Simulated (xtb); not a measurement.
**GFN1-xTB run of CuCBrO (Cu(CO)Br)**

Aim: the electronic atomisation energy of CuCBrO (Cu(CO)Br) at GFN1-xTB, from 5 runs. 

Program for the calculation: xtb 6.7.1.

7 further runs of the same task are left out: 7 set aside as unsound or not needed.

## (1) The molecule

CuCBrO has 4 atoms, charge 0, and is taken as a singlet. SMILES: `[O+]#[C-]->[Cu][Br]`. The shape comes from GFN2-xTB, which is rough for such elements, and wasn't checked as a minimum.

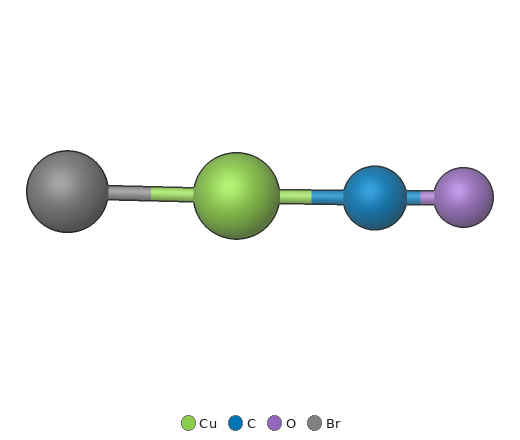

The structure, seen from a chosen angle (copper green, carbon blue, oxygen purple, bromine grey).

## (2) Energy and gradient at GFN1-xTB

coord

```
$coord
     -0.024320775224      0.018576007805     -1.190395177686  cu
     -0.004270781042      0.008881712786      2.166589899145  c
      0.041857433660     -0.037945700582      4.313602235638  o
     -0.013265877395      0.010487979992     -5.289815854359  br
$end
```

Launch:

```bash
xtb coord --json --gfn1 --grad -P 1 | tee xtb.out
```

What it wrote:

```text
* xtb version 6.7.1
[...]
[WARNING] Please study the warnings concerning your input carefully
-1- prog_main_parseArguments: The use of '--gfn1' is discouraged, please use '--gfn 1' next time
########################################################################
[...]
          :  # basis functions                  28          :
[...]
          :  # electrons                        28          :
[...]
          :  Hamiltonian                  GFN1-xTB          :
[...]
          :  net charge                          0          :
          :  unpaired electrons                  0          :
[...]
   *** convergence criteria satisfied after 11 iterations ***
[...]
         ::                     SUMMARY                     ::
         :::::::::::::::::::::::::::::::::::::::::::::::::::::
         :: total energy             -15.189026344956 Eh    ::
         :: gradient norm              0.029333986917 Eh/a0 ::
         :: HOMO-LUMO gap              2.532138206357 eV    ::
         ::.................................................::
         :: SCC energy               -15.289346325189 Eh    ::
         :: -> electrostatic           0.028396271801 Eh    ::
         :: repulsion energy           0.101498883339 Eh    ::
         :: dispersion energy         -0.001178903106 Eh    ::
         :: halogen bond corr.        -0.000000000000 Eh    ::
         :: add. restraining           0.000000000000 Eh    ::
         :: total charge               0.000000000000 e     ::
         :::::::::::::::::::::::::::::::::::::::::::::::::::::
[...]
        14        2.0000           -0.4224882             -11.4965 (HOMO)
        15                         -0.3294339              -8.9644 (LUMO)
[...]
     #   Z sym  total        # sym  WBO       # sym  WBO       # sym  WBO
 ---------------------------------------------------------------------------
     1  29 cu   2.549 --     4 br   1.354     2 c    1.043     3 o    0.152
     2   6 c    3.341 --     3 o    2.228     1 cu   1.043
     3   8 o    2.419 --     2 c    2.228     1 cu   0.152
     4  35 br   1.464 --     1 cu   1.354
 ---------------------------------------------------------------------------
[...]
          | TOTAL ENERGY              -15.189026344956 Eh   |
          | GRADIENT NORM               0.029333986917 Eh/α |
          | HOMO-LUMO GAP               2.532138206357 eV   |
           -------------------------------------------------
[...]
```

Standard error:

```text
normal termination of xtb
```

Wall time 0.038 s (1 thread of Intel Xeon Platinum 8259CL at 2.50GHz (Skylake/Cascade Lake), shared host).

## (3) The Br atom: a single-point energy at GFN1-xTB

struc.tmol

```
$coord
      0.000000000000      0.000000000000      0.000000000000  br
$end
```

Run the same way, it converges to -3.81804 Eh (log not shown).

## (4) The C atom: a single-point energy at GFN1-xTB

.CHRG

```
0
```

.UHF

```
2
```

in.coord

```
$coord angs
     0.0000000     0.0000000     0.0000000  C
$end
```

Run the same way, it converges to -1.73932 Eh (log not shown).

## (5) The Cu atom: a single-point energy at GFN1-xTB

geom.xyz

```xyz
1
start
Cu     0.00000000     0.00000000     0.00000000
```

Run the same way, it converges to -4.39089 Eh (log not shown).

## (6) The O atom: a single-point energy at GFN1-xTB

geom.xyz

```xyz
1
O
O      0.000000     0.000000     0.000000
```

Run the same way, it converges to -4.35084 Eh (log not shown).

## (7) What came out

At GFN1-xTB:

| quantity | value |
| --- | --- |
| molecule: total energy | -15.18903 Eh |
| molecule: dipole moment | 2.02 D |
| molecule: HOMO energy | -11.50 eV |
| molecule: LUMO energy | -8.96 eV |
| molecule: HOMO–LUMO gap | 2.53 eV |
| molecule: dispersion energy | -3.10 kJ/mol |
| molecule: largest force on an atom | 1.264 eV/Å |
| Br atom: total energy | -3.81804 Eh |
| Br atom: dipole moment | 0.00 D |
| Br atom: HOMO energy (partly filled) | -12.82 eV |
| Br atom: LUMO energy | -3.35 eV |
| C atom: total energy | -1.73932 Eh |
| C atom: dipole moment | 0.00 D |
| C atom: HOMO energy (partly filled) | -10.05 eV |
| C atom: LUMO energy | -10.05 eV |
| Cu atom: total energy | -4.39089 Eh |
| Cu atom: dipole moment | 0.00 D |
| Cu atom: HOMO energy (partly filled) | -8.86 eV |
| Cu atom: LUMO energy | -4.91 eV |
| O atom: total energy | -4.35084 Eh |
| O atom: dipole moment | 0.00 D |
| O atom: HOMO energy (partly filled) | -17.89 eV |
| electronic atomisation energy | 24.216 eV |

**Reading.** The method runs without spin polarisation, so open shells lack the exchange term that lowers high spin: such energies come out too high. The largest force (molecule) is 1.26 eV/Å: the shape isn't a stationary point for this species at this level. Taking the molecule apart into free atoms costs 24.22 eV (558 kcal/mol), before zero-point energy and without spin-orbit coupling. Tight-binding and semi-empirical models aren't fitted to free atoms, so this value can be far from the true one. Mulliken charges (molecule) run from -0.28 on O3 to +0.38 on C2.
